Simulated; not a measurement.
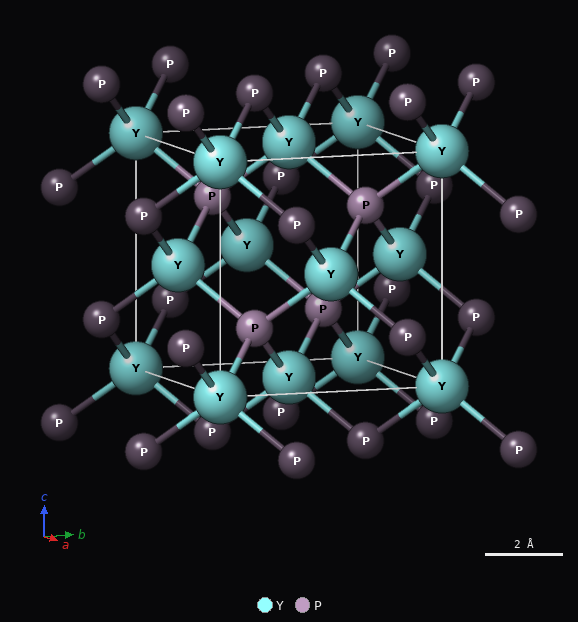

The input geometry (ball-and-stick view of the cell 4 times as large as that of the calculation, set on its symmetry axes, seen slightly off an axis; neighbours outside the cell are drawn fainter).

**Single-point calculation of YP**

The run: single-point calculation of YP (F-43m, 2 atoms in the cell). Method and program: DFT PBEsol, scalar-relativistic, plane waves, PAW, no spin polarisation.

The structure was built on a prototype by a generator; it need not be a known phase. It belongs to a series of runs on one base structure; here: volume 30.035 Å³/atom.

### The input
```yaml
crystal:
  lattice:
    - [0.0, 3.1084304835, 3.1084304835]
    - [3.1084304835, 0.0, 3.1084304835]
    - [3.1084304835, 3.1084304835, 0.0]
  atoms:
    - { symbol: "Y", position: [0.0, 0.0, 0.0] }
    - { symbol: P, position: [0.25, 0.25, 0.25] }
basis:
  ecutwfc: 420
  ecutrho_ratio: 4
kpoints:
  mp_grid: { grid: [10, 10, 10] }
hamiltonian:
  xc: pbesol
scf:
  occupations: { method: gaussian, width: 0.05 }
output:
  forces: true
  stress: true
  eigenvalues: true
```

Run on 4 threads of Intel Xeon (Granite Rapids), 32 GiB of memory available, shared host.

Launch command:
```bash
dft run input.yaml --threads 4 --pin off --max-ram 9216MiB --backend cpu --events-out ev --progress --plain --runs-dir out
```

### Output
```
Engine: dft, x86_64-unknown-linux-gnu
Pseudopotentials: kind: paw
Pseudopotential: Y, paw, valence charge 11, recommended cutoff 420 eV (normal), Y.paw
Pseudopotential: P, paw, valence charge 5, recommended cutoff 420 eV (normal), P.paw
Functional definition: PBEsol
  exchange = pbesol_x
  correlation = pbesol_c
Crystal: 2 atoms, lattice volume = 60.069 Å³
Basis set: ecut = 420 eV, 1211 PW (Γ), exchange–correlation on 60×60×60 points (8 copies of the dense FFT grid, shifted against one another)
Bands: 12, of which v1, the nominal top of the filled ones, is band 8 counted from 1 (7 counted from 0)
Symmetry: 24 space group operations
Space group: F-43m (ITA 216), of the structure as read, at distance tolerance 3.9e-5 Å
k-points: 47 of 1000 (time reversal used)
Non-local potential: Y, projectors of the file, l = 0: 3, l = 1: 2, l = 2: 2, l = 3: 1
Non-local potential: P, projectors of the file, l = 0: 2, l = 1: 2, l = 2: 2
PAW form: soft (Blöchl's): semilocal exchange-correlation on the pseudo side does not see the compensation charge
PAW frozen core: Y, regenerated for the run's functional, and the local potential with it (the file was generated under x = pbe(κ = 0.804, μ = 0.2195149727645171), c = pbe(β = 0.06672455060314922))
PAW frozen core: P, regenerated for the run's functional, and the local potential with it (the file was generated under x = pbe(κ = 0.804, μ = 0.2195149727645171), c = pbe(β = 0.06672455060314922))
PAW one-centre angular grid: Y, 590 points (default); XC on 64 Gauss nodes
PAW one-centre angular grid: P, 110 points (default); XC on 64 Gauss nodes
Initial density: superposition of atomic densities (neutral atoms: chi_scale 0, normalization atom), corrected by the library's trained network
Initial wavefunctions: pseudopotential atomic-orbital guess
Functional: x = pbesol(κ = 0.804, μ = 0.12345679012345678), c = pbesol(β = 0.046)
SCF iter   1: F=—  HF=-4537.204239 eV  |F-HF|=—  |Δ(HF+E_count)|=         —  Δρ=2.33e-3  dr2=4.49e-3  ethr=1.77e-3  ⟨swp⟩=6.9  Hψ=3638  notcnv=0
preconditioner: auto → none  [insulator: Δε(μ)=1.471 eV  Ē_g=6.540 eV  σ=0.050 eV  W_gap=1.00  n_scr=14 (ndim 8)  ℏωp=13.6 eV  f_vac=0.000  D(μ)=0.00/eV (n_scr^D=0)  ε∞_Penn≈5.3]
SCF iter   2: F=—  HF=-4537.202608 eV  |F-HF|=—  |Δ(HF+E_count)|=   1.63e-3  Δρ=9.62e-4  dr2=4.02e-4  ethr=2.80e-5  ⟨swp⟩=2.6  Hψ=1349  notcnv=0
SCF iter   3: F=—  HF=-4537.202569 eV  |F-HF|=—  |Δ(HF+E_count)|=   3.89e-5  Δρ=4.47e-4  dr2=8.54e-5  ethr=2.51e-6  ⟨swp⟩=2.1  Hψ=769  notcnv=0
SCF iter   4: F=—  HF=-4537.202578 eV  |F-HF|=—  |Δ(HF+E_count)|=   8.30e-6  Δρ=1.09e-4  dr2=3.06e-6  ethr=5.34e-7  ⟨swp⟩=2.0  Hψ=705  notcnv=0
iter 5 did not close the SCF: its close was put off for the readings that it lacked (scf_convergence_deferred on its scf_iter line)
SCF iter   5: F=-4537.202581 eV  HF=-4537.202580 eV  |F-HF|=9.88e-8  |Δ(HF+E_count)|=   2.81e-6  Δρ=1.49e-5  dr2=9.81e-8  ethr=1.91e-8  ⟨swp⟩=2.7  Hψ=1000  notcnv=0
SCF iter   6: F=-4537.202581 eV  HF=-4537.202581 eV  |F-HF|=1.34e-9  |Δ(HF+E_count)|=   1.19e-7  Δρ=2.16e-6  dr2=2.84e-9  ethr=6.13e-10  ⟨swp⟩=4.2  Hψ=2954  notcnv=0
SCF 1 converged in 6 iterations: F = -4537.202581 eV  dr2 = 2.84e-9
  greatest PAW one-centre occupation: 0.993 electrons in one spin orbital (limit 2), on the Y atom at site 0 (counted from 0), in its partial waves of l = 0
SCF converged after 6 iterations
Free energy (F): -4537.202581 eV
Harris-Foulkes:  -4537.202581 eV  (|F-HF|=1.34e-9)
Internal energy: -4537.202581 eV  (E = F + TS)
E sigma→0 (E₀):  -4537.202581 eV
Fermi energy:    6.074348 eV
--- Per-component energies (eV) ---
  E_band       = -147.749288
  E_kinetic    = 375.151249
  E_local      = -833.686058  (includes V_loc(G=0)·N_el)
  E_nonlocal   = 86.159279
  E_hartree    = 273.058178
  E_xc         = -232.990151
  E_vxc        = -259.147752  (∫ρ·V_xc dr)
  E_paw        = -3327.700858  (= ΣΔE_a)
  E_vpaw       = -62.342909  (= ΣTr[D̂ρ^β])
  E_aug_tail   = 0.000005  (compensation charges beyond the density's cutoff)
  E_ewald      = -877.389093
  E_core_change = 0.194869  (= ΣΔE_core)
  E_smearing   = -0.000000  (= −TS)
  E_closure    = 0.000000  (closes the sum)
  Σ components = -4537.202581   (vs F -4537.202581, Δ=0.00e0)
--- Forces (eV/Å), atoms counted from 1 ---
  atom   1  Y      0.00000000    -0.00000000    -0.00000000
  atom   2  P      0.00000000    -0.00000000     0.00000000
  max |Σ_I F_I| component: 3.61e-16 eV/Å
--- Stress (GPa, compression-positive) ---
        0.202186       0.000000      -0.000000
        0.000000       0.202186       0.000000
       -0.000000       0.000000       0.202186
  P = ⅓ Tr σ = 0.2022 GPa (2.022 kbar)
--- Band table (eV; the first three rows and the last of 47) ---
  k-point 0: bands = ["-36.0635", "-16.0833", "-16.0833", "-16.0833", "-3.3216", "4.4323", "4.4323", "4.4323", "8.2567", "8.7036", "8.7036", "12.3432"]
  k-point 1: bands = ["-36.0630", "-16.0940", "-16.0848", "-16.0848", "-3.2575", "4.2609", "4.4714", "4.4714", "8.6154", "8.6329", "8.6329", "12.1001"]
  k-point 2: bands = ["-36.0618", "-16.1218", "-16.0885", "-16.0885", "-3.0880", "3.9311", "4.5675", "4.5675", "8.5383", "8.5383", "9.3755", "11.5560"]
  k-point 46: bands = ["-36.0568", "-16.1773", "-16.1375", "-16.1208", "-2.4056", "3.7598", "4.4407", "5.2882", "6.8619", "8.5295", "9.6371", "10.2087"]
```

### Summary

| quantity | value |
| --- | --- |
| outcome | converged |
| space group (tolerance 0.01 Å) | F-43m (216) |
| electrons treated | 16 |
| free energy | −4537.2026 eV |
| Fermi energy | 6.074 eV |
| gap on the k-point mesh | 1.51 eV |
| pressure | 0.20 GPa |
| largest force (length of the vector) | under 0.001 eV/Å |
| wall time | 0.75 s (CPU time 2.3 s) |
| peak memory | 0.42 GiB |
